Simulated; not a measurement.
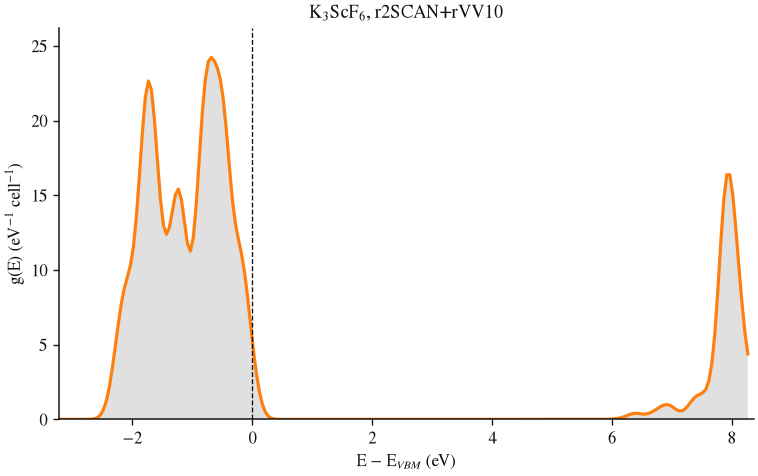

Density of states. Energies are counted from the top of the valence band. The curve is built from the levels of the k mesh with Gaussians 0.3 eV wide, which also blur the band edges.

Structure: K3ScF6, space group I4/mmm, 10 atoms in the cell, Cs3YF6-139 type type.

Method: DFT, r2SCAN+rVV10, plane waves, PAW, no spin polarisation, 6×6×6 k mesh, 500 eV cutoff.

Question: Metal or insulator, going by the density of states?

Answer: There is a gap; over the k points computed it is 6.12 eV.

Question: How wide is the upper valence band?

Answer: The upper group of valence states starts about 2.3 eV under the valence-band top, with a gap beneath it; it holds about 36 electrons a cell.

Timing: the r2SCAN+rVV10 single point behind this (10 atoms in its input) took 18 s on 4 threads of Arm Neoverse V1, with a peak memory of 1.4 GiB. The host was shared, and the program was a development build.
